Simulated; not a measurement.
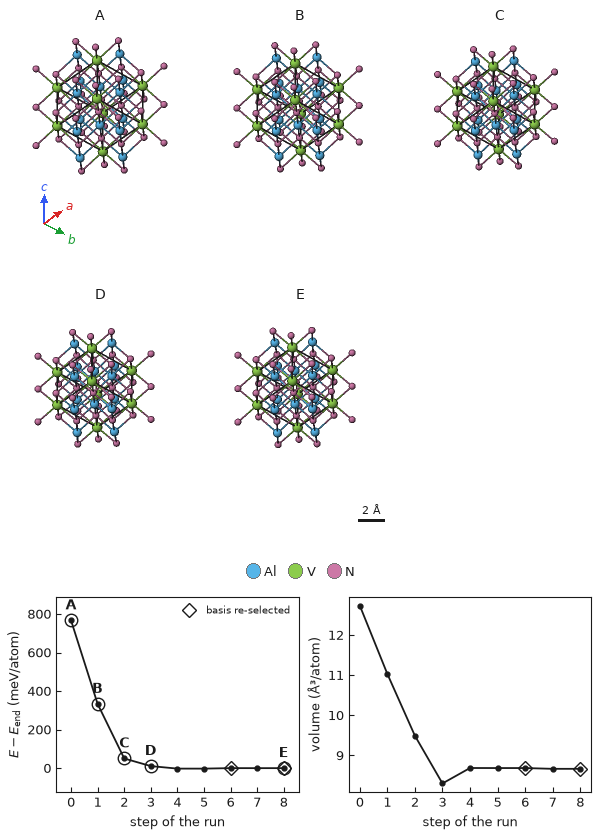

Frames of a relaxation of crystalline Al3VN4 (a generated structure, set up in Cmmm) (coarse preliminary run), marked on the history of the run. Style: ball-and-stick. Shown: the cell of the calculation, from a free direction.

Theory: DFT PBE, scalar-relativistic, plane waves, PAW. (plane-wave cutoff 420 eV; k-point mesh 4 × 4 × 6; occupations gaussian; smearing width 0.1 eV; collinear spin; cell and atoms relaxed; force threshold 0.04 eV/Å; at most 70 steps)

Describe the path.

The energy falls by 766 meV per atom in 6 accepted moves (8 points after the start). Largest force component: 0.37 eV/Å at the start, 0.0025 eV/Å at the end. Pressure: −42.58 GPa at the start and −0.02 GPa at the end. At 2 points the geometry stayed and the basis and grid were re-selected for the new cell (energy shift of 2.6 meV per atom at most each time). The largest moves relative to the cell, 0.053 Å, are those of N atoms. Al and V stay in place. Cell: a = b 5.720 → 5.058 Å (−11.6 %), c 3.302 → 2.876 Å (−12.9 %), γ 109.5° → 109.6°. Volume −31.9 %. Among the contacts that change: V–V 3.302 → 2.876 Å, Al–N 2.335 → 2.011 Å, Al–N 2.335 → 2.048 Å, N–V 2.335 → 2.086 Å. Bond angles that change, for instance: Al–N–Al 180.0° → 177.1°, V–N–V 90.0° → 87.2°, N–V–N 90.0° → 87.2°. The space group stays Cmmm (No. 65). Energy changes below include the shifts from bases selected anew. From step 0 to 1: volume −13.4 %, energy −433 meV per atom. From step 1 to 2: N atoms move most (0.02 Å), volume −14.0 %, energy −283 meV per atom. From step 2 to 3: N atoms move most (0.02 Å), volume −12.5 %, energy −39.5 meV per atom. From step 3 to 8: volume +4.4 %, energy −10.6 meV per atom.

| step | E − E(0), meV/atom | largest force component, eV/Å | pressure, GPa | volume, Å³/atom | note |
| --- | --- | --- | --- | --- | --- |
| 0 | 0.00 | 0.3683 | -42.58 | 12.733 |  |
| 1 | -433.29 | 0.4432 | -36.06 | 11.030 |  |
| 2 | -716.24 | 0.2352 | -18.26 | 9.489 |  |
| 3 | -755.73 | 0.2211 | 11.99 | 8.301 |  |
| 4 | -768.77 | 0.0825 | -0.03 | 8.686 |  |
| 5 | -768.84 | 0.0116 | -0.04 | 8.684 |  |
| 6 | -766.28 | 0.0110 | -0.54 | 8.684 | same geometry, new basis |
| 7 | -766.38 | 0.0024 | -0.01 | 8.665 |  |
| 8 | -766.32 | 0.0025 | -0.02 | 8.665 | same geometry, new basis |

Run time: the PBE cell relaxation behind this (8 atoms in its input) took 1.8 min (wall time) on one thread of Arm Neoverse V1, with a peak memory of 0.46 GiB. The command was `dft run input.yaml --threads 1 --pin off --max-ram 2560MiB --backend cpu --events-out ev --progress --plain --runs-dir out`. The host was shared with other jobs. The program was a development build.
